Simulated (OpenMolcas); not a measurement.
**C2H3B (SMILES B1C=C1) at CCSD[T]/ANO-XS-MB (sfX2C)**

What is the vertical singlet–triplet gap of C2H3B at CCSD[T]/ANO-XS-MB (sfX2C)? 

The results are computed with OpenMolcas 26.06.

5 further runs of the same task are left out: 5 set aside as unsound or not needed.

## 1. The structure to begin with

C2H3B: 6 atoms, total charge 0, spin state singlet. As SMILES, `B1C=C1`. The coordinates come from a GFN2-xTB relaxation.

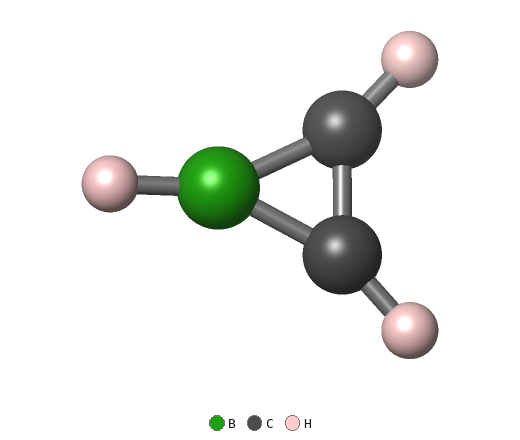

The structure, seen from a chosen angle (boron green, carbon dark grey, hydrogen pink).

## 2. The energy at CCSD[T]/ANO-XS-MB (sfX2C)

The input, test.input:

```
* C2H3B CCSD[T]
&GATEWAY
XBAS
B.ANO-XS-MB
C.ANO-XS-MB
H.ANO-XS-MB
End of Basis
ZMAT
B1
C2 1 1.484224
C3 2 1.353217 1 62.8795
H4 1 1.151377 2 152.90592 3 179.99803
H5 2 1.071305 3 137.81514 1 -179.92101
H6 3 1.071343 2 137.82366 5 0.13078
End of ZMAT
Finite
RX2C
&SEWARD
Expert
&SCF
PrOrbitals=1 1
&RASSCF
FileOrb=$Project.ScfOrb
Spin=1
Nactel=0 0 0
Inactive=10
Ras2=0
OutOrbitals=Canonical
OrbListing=NoCore
&MOTRA
JobIph
Frozen=3
&CCSDT
CCT
Triples=1
Iterations=50
Extrapolation=5 4
```

The run is started by

```bash
export MOLCAS_MEM=1860
pymolcas test.input > test.log
```

Standard output:

```text
--- Start Module: gateway ---
[...]
--- Stop Module: gateway /rc=_RC_ALL_IS_WELL_ ---
[...]
 ###    WARNING:  EXPERT option is ON!                                       ###
 ###############################################################################
               SEWARD will generate:
[...]
      Basis functions           18
[...]
       Convergence after   9 Iterations
[...]
::    Total SCF energy                               -101.8453668825
[...]
      Total spin, S                                     0.0000000000
[...]
      Number of active orbitals                  0
[...]
      Spin quantum number                      0.0
[...]
      Active orbitals                            0
[...]
      Number of CSFs                             1
[...]
      Number of root(s) required                 1
[...]
      Convergence after  4 iterations
[...]
      Natural orbitals and occupation numbers for root  1
      ************************************************************************************************************************
      *                                                    Final results                                                     *
      ************************************************************************************************************************
[...]
::    RASSCF root number  1 Total energy:   -101.84536688
[...]
      Total electronic charge=   20.000000
      Total            charge=   -0.000000
[...]
      Dipole Moment (debye):
      Origin of the operator (angstrom)=    0.4154    0.0000    0.8110
                   X=  4.9114E-01               Y=  3.3783E-04               Z=  9.5854E-01           Total=  1.0770E+00
      Quadrupole Moment (debye*angstrom):
[...]
--- Start Module: motra ---
[...]
      *** WARNING: Default frozen orbitals is overwritten by user input.
      *** Default values:   3
[...]
--- Stop Module: motra /rc=_RC_ALL_IS_WELL_ ---
--- Start Module: ccsdt ---
[...]
      Convergence after                     9  Iterations
      Total energy (diff) :    -101.99871521       0.00000006
[...]
       CCSD     =      -101.9987152124585
[...]
--- Stop Module: ccsdt /rc=_RC_ALL_IS_WELL_ ---
[...]
```

It took 2.7 s on 1 thread of Intel Xeon Platinum 8375C at 2.90GHz (Ice Lake), shared host; peak memory 0.37 GiB.

## 3. The triplet, same level

The input, test.inp:

```
* C2H3B CCSD[T]
>>> EXPORT MOLCAS_PRINT=2
&GATEWAY
XBAS
B.ANO-XS-MB
C.ANO-XS-MB
H.ANO-XS-MB
End of Basis
ZMAT
B1
C2 1 1.484224
C3 2 1.353217 1 62.8795
H4 1 1.151377 2 152.90592 3 179.99803
H5 2 1.071305 3 137.81514 1 -179.92101
H6 3 1.071343 2 137.82366 5 0.13078
End of ZMAT
Finite
RX2C
&SEWARD
Expert
&SCF
UHF
Spin=3
PrOrbitals=1 1
&RASSCF
FileOrb=$Project.UnaOrb
Spin=3
Nactel=2 0 0
Inactive=9
Ras2=2
OutOrbitals=Canonical
OrbListing=NoCore
&MOTRA
JobIph
Frozen=3
&CCSDT
CCT
Triples=1
Iterations=50
Extrapolation=5 4
```

The run is started by

```bash
export MOLCAS_MEM=1860
pymolcas test.inp > test.log
```

Standard output:

```text
--- Start Module: gateway ---
[...]
--- Stop Module: gateway /rc=_RC_ALL_IS_WELL_ ---
[...]
 ###    WARNING:  EXPERT option is ON!                                       ###
 ###############################################################################
               SEWARD will generate:
[...]
      Basis functions           18
[...]
       Convergence after  19 Iterations
[...]
::    Total SCF energy                               -101.6382924875
[...]
      Total spin, S                                     1.0342163193
[...]
      Number of active orbitals                  2
[...]
      Spin quantum number                      1.0
[...]
      Active orbitals                            2
[...]
      Number of CSFs                             1
[...]
      Number of root(s) required                 1
[...]
      Convergence after 10 iterations
[...]
      printout of CI-coefficients larger than  0.05 for root  1
      energy=    -101.627011
      conf/sym  11     Coeff  Weight
             1  uu   1.00000 1.00000
      Natural orbitals and occupation numbers for root  1
      sym 1:   1.000000   1.000000
      ************************************************************************************************************************
      *                                                    Final results                                                     *
[...]
::    RASSCF root number  1 Total energy:   -101.62701060
[...]
      Total electronic charge=   20.000000
      Total            charge=   -0.000000
[...]
      Dipole Moment (debye):
      Origin of the operator (angstrom)=    0.4154    0.0000    0.8110
                   X= -1.2492E-01               Y=  5.2768E-04               Z= -2.4732E-01           Total=  2.7708E-01
      Quadrupole Moment (debye*angstrom):
[...]
--- Start Module: motra ---
[...]
      *** WARNING: Default frozen orbitals is overwritten by user input.
      *** Default values:   3
[...]
--- Stop Module: motra /rc=_RC_ALL_IS_WELL_ ---
--- Start Module: ccsdt ---
[...]
      Convergence after                    13  Iterations
      Total energy (diff) :    -101.77331234       0.00000001
[...]
       CCSD     =      -101.7733123384477
[...]
--- Stop Module: ccsdt /rc=_RC_ALL_IS_WELL_ ---
[...]
```

It took 3.3 s on 1 thread of Intel Xeon Platinum 8375C at 2.90GHz (Ice Lake), shared host; peak memory 0.37 GiB.

## 4. Results

At CCSD[T]/ANO-XS-MB (sfX2C), 3 core orbitals frozen:

```
                                            quantity          value
                               singlet: total energy  -102.00159 Eh
         singlet: dipole moment (mean-field density)         1.08 D
        singlet: HOMO energy (Hartree–Fock orbitals)      -14.08 eV
        singlet: LUMO energy (Hartree–Fock orbitals)        2.20 eV
      singlet: HOMO–LUMO gap (Hartree–Fock orbitals)       16.28 eV
singlet: correlation energy (3 core orbitals frozen)     -156.2 mEh
                               triplet: total energy  -101.77659 Eh
    vertical energy of the triplet above the singlet       6.123 eV
```

In words: At this shape the triplet lies 6.12 eV (141 kcal/mol) above the singlet. In a minimal basis such a difference can be off by several eV, whatever the method. Mulliken charges (singlet) of the mean-field density run from -0.48 on C2 to +0.36 on B1.
